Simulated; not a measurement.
# AlGaN₂: infrared lines

AlGaN₂ in the trigonal space group R3̄m; a = 2.924 Å and c = 14.326 Å. Zone-centre modes computed with PBEsol by linear response (a plane-wave cutoff of 420 eV and 9 × 9 × 9 k-points), at the computed lattice constants. Each line is drawn with a width of 12 cm⁻¹, chosen for the plot; the lines are those of transverse modes, and the longitudinal ones of polar modes lie higher.

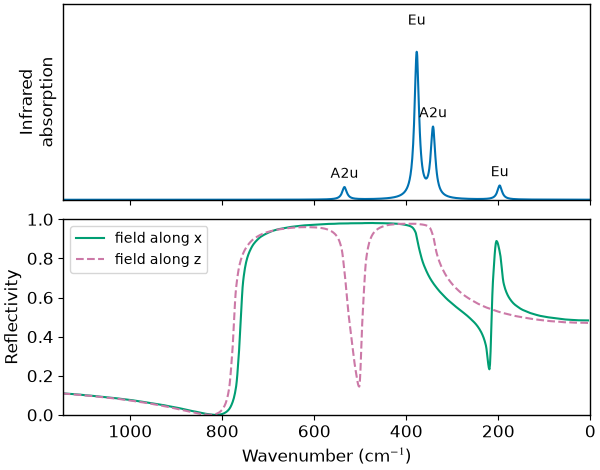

The primitive cell has four atoms, so there are 9 optical modes at the zone centre; they fall on six frequencies. In the infrared spectrum the Eu mode at 377.3 cm⁻¹ stands out. With the field along x more than 80 % of the light is reflected from about 195 to 205 cm⁻¹ and from about 365 to 745 cm⁻¹: reststrahlen bands. The reflectivity treats each mode as an oscillator whose damping is assumed to be 2 % of its frequency.

| frequency (cm⁻¹) | modes | symmetry | infrared (strongest = 100) |
| --- | --- | --- | --- |
| 197.0 | 2 | Eu | 9.6 |
| 341.9 | 1 | A2u | 47 |
| 351.3 | 2 | Eg | 0 |
| 377.3 | 2 | Eu | 100 |
| 534.4 | 1 | A2u | 8.5 |
| 684.5 | 1 | A1g | 0 |

The structure was drawn up for calculations; no measured crystal of this kind stands behind it.

The run (DFPT phonons, PBEsol, AlGaN2, 4 atoms, k-mesh 9×9×9, cutoff 420 eV) took 3.6 min on 2 threads of Arm Neoverse N1, shared host.
